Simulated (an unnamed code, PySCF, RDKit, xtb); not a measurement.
# C2H3O−: from the formula to a structure

Given the formula C2H3O− (charge -1) and nothing else, which arrangement of the atoms is the most stable in the gas at 298.15 K, and what are its properties?

The funnel: GFN2-xTB relaxations, single points with a density functional, relaxations at r2SCAN-D4/def2-SVPD, harmonic vibrations, and a last energy at a higher level. All values are calculated.

7 further runs of the same task are left out: 7 set aside as unsound or not needed.

**1. Candidates**

All bonding patterns within simple valence rules are listed by program: one Lewis structure each, at most two rings and one unusual centre or charged pair. O–O, O–halogen and N–halogen bonds and N–N–N chains are not drawn. That gives 7 candidates.

```
label     SMILES     spin
 c226    C[C-]=O  singlet
 c239  [CH]C[O-]  triplet
 c361   [CH-]=CO  singlet
 c420    C=C[O-]  singlet
 c591  [CH]C[O-]  singlet
 c765    C=[C-]O  singlet
 c854  [CH-]1CO1  singlet
```

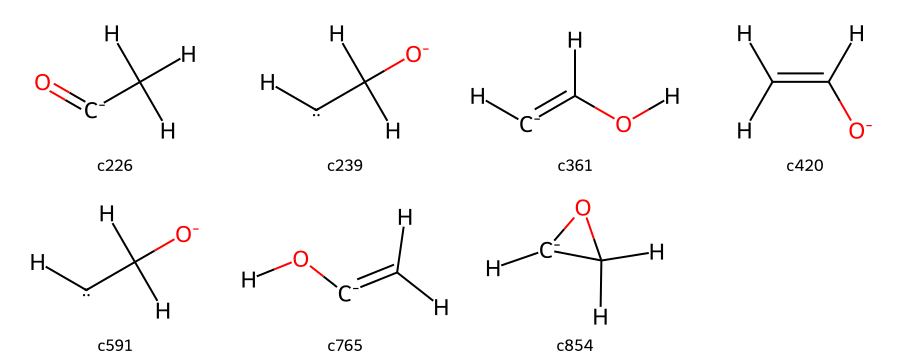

Structural formulas of the candidates.

Candidates are built by distance geometry, with a force field where one applies, in up to four conformers (letters a to d). 16 starts with atoms placed at random are added, to find patterns that the rules miss.

**2. First filter: tight binding**

All 23 starts are relaxed the same way. One of them, c648 (atoms placed at random), in full:

Contents of start.xyz:

```xyz
6
c648
C     -0.332360     0.374660     0.228910
C      0.139920    -0.877250    -1.584530
O      1.329450     0.043700    -0.412440
H      1.433590    -0.052500     0.818100
H     -0.054280     1.275810     0.999740
H     -1.010550    -0.695680    -0.576560
```

Started as:

```
$ xtb start.xyz --gfn 2 --opt --chrg -1
```

Log, shortened:

```text
* xtb version 6.7.1
[...]
          :  # basis functions                  15          :
[...]
          :  # electrons                        18          :
[...]
          :  Hamiltonian                  GFN2-xTB          :
[...]
          :  net charge                         -1          :
          :  unpaired electrons                  0          :
[...]
   *** convergence criteria satisfied after 18 iterations ***
[...]
   *** GEOMETRY OPTIMIZATION CONVERGED AFTER 26 ITERATIONS ***
[...]
   *** convergence criteria satisfied after 3 iterations ***
[...]
         ::                     SUMMARY                     ::
         :::::::::::::::::::::::::::::::::::::::::::::::::::::
         :: total energy              -9.816117379101 Eh    ::
         :: gradient norm              0.000657308851 Eh/a0 ::
         :: HOMO-LUMO gap              4.522345599482 eV    ::
         ::.................................................::
         :: SCC energy                -9.867030566119 Eh    ::
         :: -> isotropic ES            0.162601421770 Eh    ::
         :: -> anisotropic ES         -0.005879775313 Eh    ::
         :: -> anisotropic XC          0.002791063571 Eh    ::
         :: -> dispersion             -0.002724957511 Eh    ::
         :: repulsion energy           0.050913187018 Eh    ::
         :: add. restraining           0.000000000000 Eh    ::
         :: total charge              -1.000000000000 e     ::
         :::::::::::::::::::::::::::::::::::::::::::::::::::::
[...]
         9        2.0000           -0.0319371              -0.8691 (HOMO)
        10                          0.1342561               3.6533 (LUMO)
[...]
     #   Z          covCN         q      C6AA      α(0)
     1   6 C        2.650    -0.255    34.914     9.667
     2   6 C        2.656    -0.235    34.289     9.580
     3   8 O        2.348    -0.387    20.549     6.122
     4   1 H        0.805     0.226     0.995     1.567
     5   1 H        0.911    -0.157     8.059     4.441
     6   1 H        0.905    -0.192    10.220     5.001
[...]
     #   Z sym  total        # sym  WBO       # sym  WBO       # sym  WBO
 ---------------------------------------------------------------------------
     1   6 C    2.629 --     2 C    1.029     5 H    0.961     3 O    0.638
     2   6 C    2.638 --     1 C    1.029     6 H    0.951     3 O    0.650
     3   8 O    2.228 --     4 H    0.939     2 C    0.650     1 C    0.638
     4   1 H    0.949 --     3 O    0.939
     5   1 H    0.975 --     1 C    0.961
     6   1 H    0.963 --     2 C    0.951
 ---------------------------------------------------------------------------
[...]
molecular dipole:
                 x           y           z       tot (Debye)
 q only:       -0.420      -0.488       0.946
   full:       -0.225      -0.781       1.393       4.099
molecular quadrupole (traceless):
[...]
          | TOTAL ENERGY               -9.816117379101 Eh   |
          | GRADIENT NORM               0.000657308851 Eh/α |
          | HOMO-LUMO GAP               4.522345599482 eV   |
           -------------------------------------------------
[...]
```

**3. The minima found**

23 of the 23 relaxations converged; 12 ended on a minimum already found. 11 distinct structures remain:

```
label             start      SMILES after     spin  energy (kcal/mol)        note
 c793  random and drawn           C=C[O-]  singlet                0.0            
 c470  random and drawn           C[C-]=O  singlet               41.9            
 c428  random and drawn         [CH-]1CO1  singlet               46.1            
c765a             drawn           C=[C-]O  singlet               52.4            
 c680            random           C=[C-]O  singlet               58.2            
 c245  random and drawn          [CH-]=CO  singlet               59.6            
 c450            random         C#C.[OH-]  singlet               64.7  fell apart
 c191            random       [CH]O[CH2-]  singlet               79.4            
c239a             drawn         [CH]C[O-]  triplet              106.7            
 c648            random  [CH]1[CH][OH]1 ‡  singlet              128.8            
 c671            random  [C][H][CH][OH] ‡  singlet              202.3   H-bridged
```

‡ marks the bonded skeleton alone, with all bonds drawn single: no Lewis structure was assigned that passes a check against the bond lengths.

GFN2-xTB has no spin polarisation, so it can't rank spin states and is rough for open shells.

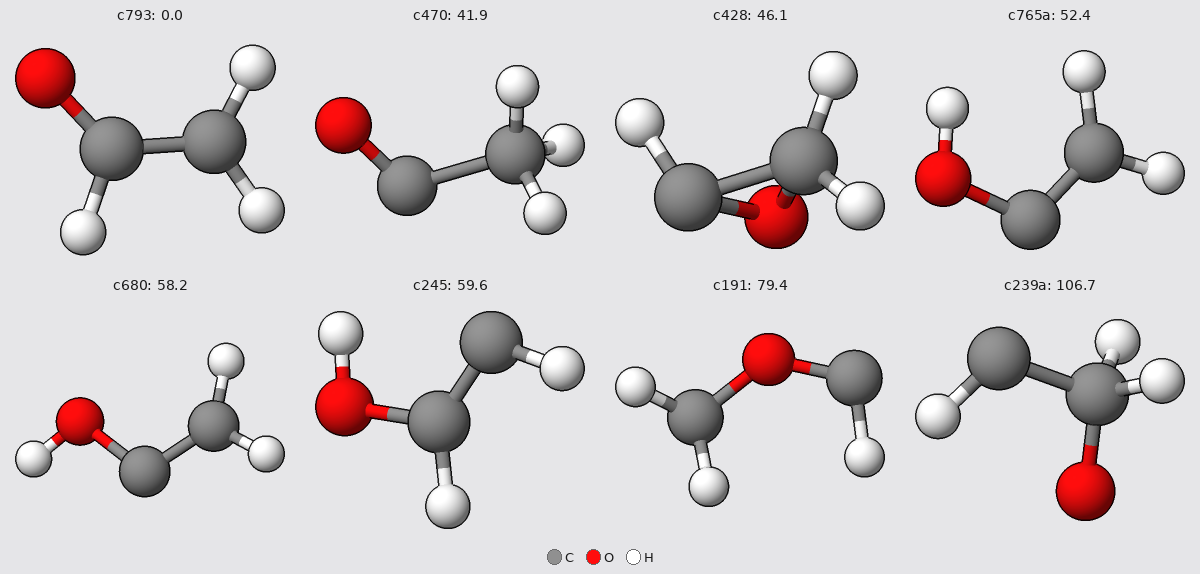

The 8 lowest minima that did not fall apart, with their GFN2-xTB energies in kcal/mol.

**4. Single points on the low minima**

A choice of the minima (the low ones first, few conformers of a pattern, up to a cap) and the lowest that fell apart get a single point at r2SCAN-D4/def2-SVPD on the tight-binding geometry, and one at HF/STO-3G for comparison. The lowest singlets are also tried as triplets at the same geometry (label ending in t). The first, c793:

Contents of input.yaml:

```yaml
crystal:
  periodic: [false, false, false]
  atoms:
    - symbol: C
      position_ang: [-0.437328, 1.176341, 0.393072]
    - symbol: C
      position_ang: [0.520464, 0.223362, 0.475337]
    - symbol: O
      position_ang: [-0.563145, 2.259244, 1.030564]
    - symbol: H
      position_ang: [-1.243000, 0.940779, -0.378559]
    - symbol: H
      position_ang: [0.491289, -0.663240, -0.147001]
    - symbol: H
      position_ang: [1.351960, 0.305095, 1.162296]
basis:
  gaussian: {orbitals: def2-SVPD}
total_charge: -1
hamiltonian: {xc: r2scan, dispersion: d4}
scf: {lower_state_search: "off"}
```

Started as:

```
$ dft run input.yaml --threads 2 --pin off --max-ram 4350MiB --events-out events.jsonl --progress --plain --runs-dir runs
```

Log, shortened:

```text
Warning: RAYON_NUM_THREADS=2 ignored (pool sized by the plan → 2); use --threads N
Functional definition: r2SCAN
  name "r2SCAN"
[...]
715 factors; their error is unknown
[...]
mean field -4164.42392769 eV, -153.0397565948 hartree, gradient 4.0e-6 eV, S^2 0.000000; 0 other end points of the search recorded, 0 dependent functions left out
reference -4164.42393842 eV, -153.0397569889 hartree; 12, 12 occupied and 75, 75 virtual orbitals, 715 factors
Total energy: -4164.44480025 eV, -153.0405236470 hartree
Checks for a lower state left out: stability, starts, cluster_reference, orbital_swaps, neighbouring_geometries, increment
```

Wall time 0.79 s (2 threads of Intel Xeon Platinum 8259CL at 2.50GHz (Skylake/Cascade Lake), shared host).

Relative energies in kcal/mol, each column from its lowest structure that stays in one piece:

```
 label     SMILES     spin  GFN2-xTB  HF/STO-3G  r2SCAN-D4/def2-SVPD
  c793    C=C[O-]  singlet       0.0        0.0                  0.0
  c470    C[C-]=O  singlet      41.9       11.6                 32.9
 c765a    C=[C-]O  singlet      52.4       24.7                 45.3
  c450  C#C.[OH-]  singlet      64.7       77.5                 49.3
 c470t    C[C-]=O  triplet         –          –                 67.5
  c428  [CH-]1CO1  singlet      46.1       26.6                 68.6
 c793t    C=C[O-]  triplet         –          –                 86.3
c765at    C=[C-]O  triplet         –          –                123.4
```

**5. Relaxing the best candidates**

3 candidates are relaxed at r2SCAN-D4/def2-SVPD (chosen among the lowest in one piece). The first, c793:

Contents of input.yaml:

```yaml
crystal:
  periodic: [false, false, false]
  atoms:
    - {symbol: C, position_ang: [-0.437328, 1.176341, 0.393072]}
    - {symbol: C, position_ang: [0.520464, 0.223362, 0.475337]}
    - {symbol: O, position_ang: [-0.563145, 2.259244, 1.030564]}
    - {symbol: H, position_ang: [-1.243000, 0.940779, -0.378559]}
    - {symbol: H, position_ang: [0.491289, -0.663240, -0.147001]}
    - {symbol: H, position_ang: [1.351960, 0.305095, 1.162296]}
basis:
  gaussian: {orbitals: def2-SVPD}
hamiltonian: {xc: r2scan, dispersion: d4}
total_charge: -1
scf: {lower_state_search: off}
relax: {f_tol: 0.003}
```

Started as:

```
$ dft run input.yaml --threads 2 --pin off --max-ram 4350MiB --events-out events.jsonl --progress --plain --runs-dir runs
```

Log, shortened:

```text
Warning: RAYON_NUM_THREADS=2 ignored (pool sized by the plan → 2); use --threads N
[...]
Functional definition: r2SCAN
  name "r2SCAN"
[...]
715 factors; their error is unknown
[...]
mean field -4164.42392732 eV, -153.0397565810 hartree, gradient 2.4e-6 eV, S^2 0.000000; 0 other end points of the search recorded, 0 dependent functions left out
[...]
reference -4164.42393804 eV, -153.0397569752 hartree; 12, 12 occupied and 75, 75 virtual orbitals, 715 factors
relax step   1: F+E_penalty+E_count = -4164.44478915 eV  Δ(F+E_penalty+E_count) = +0.000e0 eV  max|allowed force component| = 1.017e0 eV/Å  Δτ_max = 0.0000 Å  (15 SCF iters, accepted)
[...]
relax step   5: F+E_penalty+E_count = -4164.48174540 eV  Δ(F+E_penalty+E_count) = -1.783e-5 eV  max|allowed force component| = 3.067e-2 eV/Å  Δτ_max = 0.0055 Å  (23 SCF iters, accepted)
[...]
relax step   6: F+E_penalty+E_count = -4164.48180420 eV  Δ(F+E_penalty+E_count) = -5.880e-5 eV  max|allowed force component| = 1.135e-3 eV/Å  Δτ_max = 0.0032 Å  (23 SCF iters, accepted)
Total energy: -4164.48181501 eV, -153.0418839145 hartree
Atom 0 at    -0.445624     1.186231     0.393384 Å, force     0.000232    -0.000440    -0.000180 eV/Å
Atom 1 at     0.534649     0.211020     0.477817 Å, force    -0.001135    -0.000007    -0.000894 eV/Å
Atom 2 at    -0.577837     2.276188     1.030836 Å, force     0.000066     0.000098     0.000224 eV/Å
Atom 3 at    -1.243681     0.939086    -0.380144 Å, force    -0.000069     0.000048    -0.000092 eV/Å
Atom 4 at     0.478761    -0.674889    -0.164496 Å, force     0.000080     0.000191     0.000309 eV/Å
Atom 5 at     1.373972     0.303945     1.178311 Å, force     0.000827     0.000110     0.000632 eV/Å
Dipole moment:     0.027930    -0.275635    -0.165408 e Å
Checks for a lower state left out: stability, starts, cluster_reference, orbital_swaps, neighbouring_geometries, increment
```

Run time: 5.4 s. Hardware: 2 threads of Intel Xeon Platinum 8259CL at 2.50GHz (Skylake/Cascade Lake), shared host.

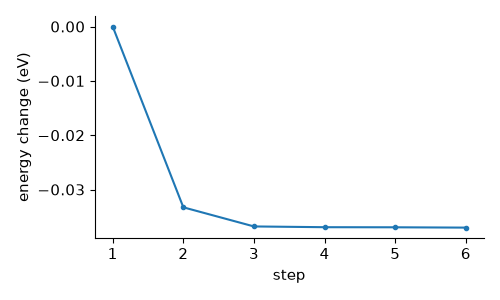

Energy along the run, all evaluated steps.

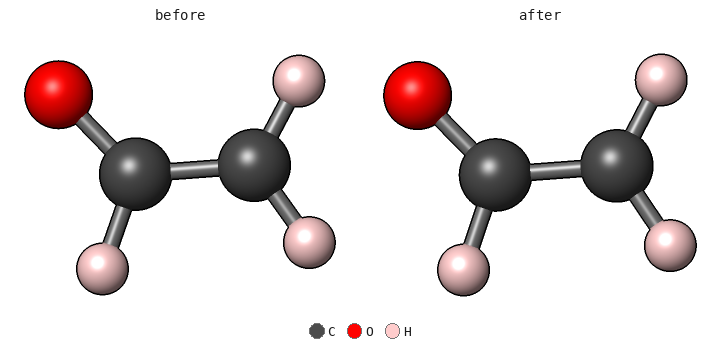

Before and after, at one scale.

After the run. Bond lengths: C1–C2 1.385 Å, C1–O3 1.270 Å, C1–H4 1.139 Å, C2–H5 1.096 Å, C2–H6 1.097 Å. Angles: C2–C1–O3 130.3°, C1–C2–H5 119.8°, C1–C2–H6 121.4°, C2–C1–H4 112.6°, O3–C1–H4 117.0°, H5–C2–H6 118.8°.

**6. Ranking at r2SCAN-D4/def2-SVPD**

```
label     spin  r2SCAN-D4/def2-SVPD (kcal/mol)  r2SCAN-D4/def2-SVPD, relaxed (kcal/mol)   time
 c793  singlet                             0.0                                      0.0  5.4 s
 c470  singlet                            32.9                                     32.5  5.4 s
c765a  singlet                            45.3                                     45.1  5.7 s
```

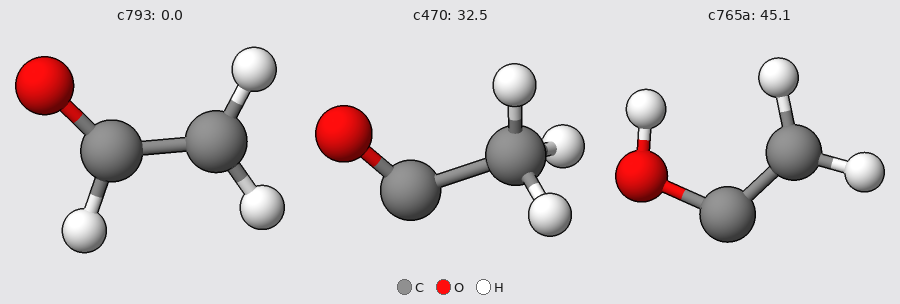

The relaxed structures, with energies at r2SCAN-D4/def2-SVPD in kcal/mol.

**7. Are they minima? Harmonic frequencies**

The lowest few in one piece go on as finalists. Harmonic vibrations at r2SCAN-D4/def2-SVPD test each finalist and give the zero-point energy and the thermal terms. The first, c793:

Contents of input.yaml:

```yaml
crystal:
  periodic: [false, false, false]
  atoms:
    - {symbol: C, position_ang: [-0.445624, 1.186231, 0.393384]}
    - {symbol: C, position_ang: [0.534649, 0.211020, 0.477817]}
    - {symbol: O, position_ang: [-0.577837, 2.276188, 1.030836]}
    - {symbol: H, position_ang: [-1.243681, 0.939086, -0.380144]}
    - {symbol: H, position_ang: [0.478761, -0.674889, -0.164496]}
    - {symbol: H, position_ang: [1.373972, 0.303945, 1.178311]}
basis:
  gaussian: {orbitals: def2-SVPD}
total_charge: -1
hamiltonian: {xc: {name: r2SCAN}, dispersion: d4}
scf: {lower_state_search: off}
phonons: {}
```

Started as:

```
$ dft run input.yaml --threads 2 --pin off --max-ram 4350MiB --events-out events.jsonl --progress --plain --runs-dir runs
```

Log, shortened:

```text
Warning: RAYON_NUM_THREADS=2 ignored (pool sized by the plan → 2); use --threads N
Functional definition: r2SCAN
  name "r2SCAN"
[...]
715 factors; their error is unknown
[...]
mean field -4164.46097486 eV, -153.0411180530 hartree, gradient 2.3e-6 eV, S^2 0.000000; 0 other end points of the search recorded, 0 dependent functions left out
[...]
reference -4164.46098567 eV, -153.0411184502 hartree; 12, 12 occupied and 75, 75 virtual orbitals, 715 factors
[...]
715 factors; their error is unknown
mean field -4164.46082541 eV, -153.0411125609 hartree, gradient 2.5e-6 eV, S^2 0.000000; 0 other end points of the search recorded, 0 dependent functions left out
[...]
reference -4164.46083621 eV, -153.0411129579 hartree; 12, 12 occupied and 75, 75 virtual orbitals, 715 factors
[...]
715 factors; their error is unknown
[...]
reference -4164.46093948 eV, -153.0411167529 hartree; 12, 12 occupied and 75, 75 virtual orbitals, 715 factors
Total energy: -4164.48181593 eV, -153.0418839484 hartree
Atom 0 at    -0.445624     1.186231     0.393384 Å, force     0.000276    -0.000492    -0.000188 eV/Å
Atom 1 at     0.534649     0.211020     0.477817 Å, force    -0.001171     0.000050    -0.000880 eV/Å
Atom 2 at    -0.577837     2.276188     1.030836 Å, force     0.000067     0.000115     0.000238 eV/Å
Atom 3 at    -1.243681     0.939086    -0.380144 Å, force    -0.000075     0.000045    -0.000096 eV/Å
Atom 4 at     0.478761    -0.674889    -0.164496 Å, force     0.000081     0.000173     0.000298 eV/Å
Atom 5 at     1.373972     0.303945     1.178311 Å, force     0.000823     0.000109     0.000629 eV/Å
Dipole moment:     0.027929    -0.275634    -0.165408 e Å
Vibrations: 462.47 528.35 697.02 970.70 981.95 1217.44 1344.42 1419.07 1637.13 2639.86 3074.26 3171.58 cm⁻¹, zero-point energy 1.124801 eV
Checks for a lower state left out: stability, starts, cluster_reference, orbital_swaps, neighbouring_geometries, increment
```

It took 30 s on 2 threads of Intel Xeon Platinum 8259CL at 2.50GHz (Skylake/Cascade Lake), shared host.

**8. Thermal terms of the finalists**

At 298.15 K and 1 atm, ideal gas, rigid rotor and harmonic oscillator:

```
label   SMILES     spin  point group  lowest mode (cm⁻¹)  zero-point (kcal/mol)  G − E (kcal/mol)
 c793  C=C[O-]  singlet           Cs                 462                   25.9              10.7
 c470  C[C-]=O  singlet           Cs                 108                   25.2               9.4
c765a  C=[C-]O  singlet           Cs                 526                   25.3              10.0
```

**9. Energies at the top level**

Single points at CCSD(T)/def2-TZVPPD on the refined geometries decide the order.

c793, CCSD(T)/def2-TZVPPD:

Changes to input.yaml since step 7:

```diff
@@ -10,6 +10,7 @@
 basis:
-  gaussian: {orbitals: def2-SVPD}
+  gaussian:
+    orbitals: def2-TZVPPD.json
 total_charge: -1
-hamiltonian: {xc: {name: r2SCAN}, dispersion: d4}
-scf: {lower_state_search: off}
-phonons: {}
+correlation:
+  method: ccsd_t
+  frozen_orbitals: {C: 1, O: 1, H: 0}
```

The basis set def2-TZVPPD is read from a file made from the Basis Set Exchange's data (not shown).

Started as:

```
$ dft run input.yaml --threads 2 --pin off --max-ram 4350MiB --events-out events.jsonl --progress --plain --runs-dir runs
```

Log, shortened:

```text
Warning: RAYON_NUM_THREADS=2 ignored (pool sized by the plan → 2); use --threads N
Functional definition: HF
  name "HF"
[...]
973 factors; integrals over basis functions are off by at most 8.2e-4 eV
[...]
mean field -4146.15433368 eV, -152.3683613985 hartree, gradient 3.0e-6 eV, S^2 0.000000; 0 other end points of the search recorded, 0 dependent functions left out
3 core orbitals not correlated: weight in the atoms' cores, before any rotation towards them, 1.000 or more for the frozen orbitals, at most 0.000 for the correlated occupied ones
reference -4146.15433368 eV, -152.3683613985 hartree; 9, 9 occupied and 153, 153 virtual orbitals, 973 factors
second order -15.95739446 eV of doubles, -0.00000000 eV of singles
cycle   1  -15.71995172 eV  change    2.4e-1 eV  update   1.1e-1
[...]
cycle  12  -16.26065393 eV  change    2.0e-6 eV  update   9.9e-6
perturbative correction -0.77149698 eV, -0.0283519913 hartree
Total energy: -4163.18648460 eV, -152.9942813997 hartree
```

Wall time 17 s (2 threads of Intel Xeon Platinum 8259CL at 2.50GHz (Skylake/Cascade Lake), shared host); peak memory 1.4 GiB.

**10. c470 at CCSD(T)/def2-TZVPPD**

Contents of input.yaml:

```yaml
crystal:
  periodic: [false, false, false]
  atoms:
    - {symbol: C, position_ang: [-0.927154, 0.130396, -0.142060]}
    - {symbol: C, position_ang: [0.262034, -0.268896, 0.805845]}
    - {symbol: O, position_ang: [-0.552651, 0.414925, -1.291924]}
    - {symbol: H, position_ang: [1.260270, -0.237303, 0.302881]}
    - {symbol: H, position_ang: [0.071339, -1.283642, 1.203385]}
    - {symbol: H, position_ang: [0.258492, 0.408351, 1.680753]}
basis:
  gaussian: {orbitals: def2-TZVPPD.json}
total_charge: -1
correlation: {method: ccsd_t, frozen_orbitals: {C: 1, O: 1, H: 0}}
```

The basis set def2-TZVPPD is read from a file made from the Basis Set Exchange's data (not shown).

Started as:

```
$ dft run input.yaml --threads 2 --pin off --max-ram 4350MiB --events-out events.jsonl --progress --plain --runs-dir runs
```

Log, shortened:

```text
Warning: RAYON_NUM_THREADS=2 ignored (pool sized by the plan → 2); use --threads N
Functional definition: HF
  name "HF"
[...]
977 factors; integrals over basis functions are off by at most 7.8e-4 eV
[...]
mean field -4145.02006476 eV, -152.3266777845 hartree, gradient 2.3e-6 eV, S^2 0.000000; 0 other end points of the search recorded, 0 dependent functions left out
3 core orbitals not correlated: weight in the atoms' cores, before any rotation towards them, 1.000 or more for the frozen orbitals, at most 0.000 for the correlated occupied ones
reference -4145.02006476 eV, -152.3266777845 hartree; 9, 9 occupied and 153, 153 virtual orbitals, 977 factors
second order -15.80442782 eV of doubles, -0.00000000 eV of singles
cycle   1  -15.65957392 eV  change    1.4e-1 eV  update   1.2e-1
[...]
cycle  12  -16.24561426 eV  change    8.5e-6 eV  update   2.2e-5
perturbative correction -0.77290508 eV, -0.0284037378 hartree
Total energy: -4162.03858411 eV, -152.9520968348 hartree
```

It took 17 s on 2 threads of Intel Xeon Platinum 8259CL at 2.50GHz (Skylake/Cascade Lake), shared host; peak memory 1.4 GiB.

**11. The ranking**

Energies in kcal/mol from c793; G adds the thermal terms to the CCSD(T)/def2-TZVPPD energy. The columns left of the relaxed level are at the tight-binding geometries.

```
label   SMILES     spin  GFN2-xTB  HF/STO-3G  r2SCAN-D4/def2-SVPD  r2SCAN-D4/def2-SVPD, relaxed  HF/def2-TZVPPD  MP2/def2-TZVPPD  CCSD(T)/def2-TZVPPD     G  share at equilibrium     T1
 c793  C=C[O-]  singlet       0.0        0.0                  0.0                           0.0             0.0              0.0                  0.0   0.0               100.0 %  0.018
 c470  C[C-]=O  singlet      41.9       11.6                 32.9                          32.5            26.2             29.7                 26.5  25.2               < 0.1 %  0.025
c765a  C=[C-]O  singlet      52.4       24.7                 45.3                          45.1            41.8             43.0                 40.1  39.4               < 0.1 %  0.021
```

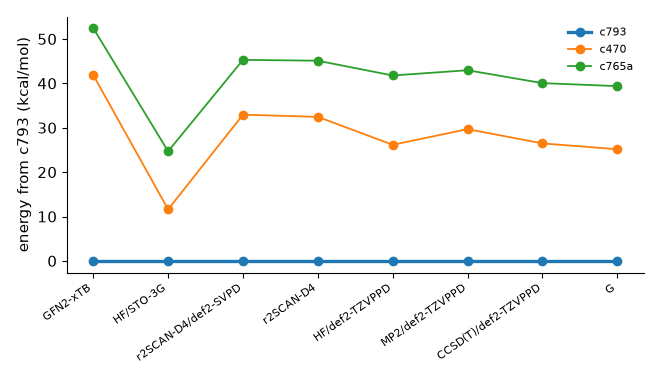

The finalists at each level, measured from c793.

Lowest found: c793, `C=C[O-]`, a singlet of point group Cs. Bond lengths: C1–C2 1.385 Å, C1–O3 1.270 Å, C1–H4 1.139 Å, C2–H5 1.096 Å, C2–H6 1.097 Å. Angles: C2–C1–O3 130.3°, C1–C2–H5 119.8°, C1–C2–H6 121.4°, C2–C1–H4 112.6°, O3–C1–H4 117.0°, H5–C2–H6 118.8°.

```xyz
6

C    -0.4456    1.1862    0.3934
C     0.5346    0.2110    0.4778
O    -0.5778    2.2762    1.0308
H    -1.2437    0.9391   -0.3801
H     0.4788   -0.6749   -0.1645
H     1.3740    0.3039    1.1783
```

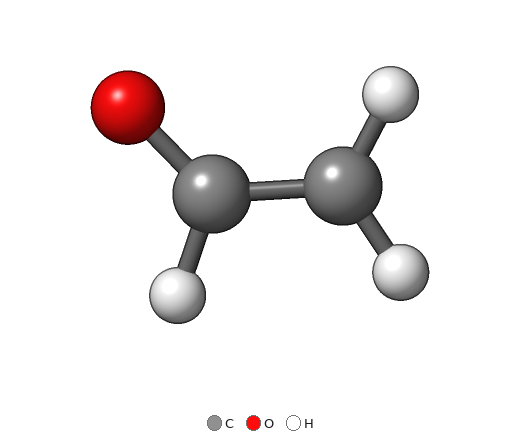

The lowest structure found, seen from a chosen angle (carbon grey, oxygen red, hydrogen white).

(Part 1 of 2 ends here.)
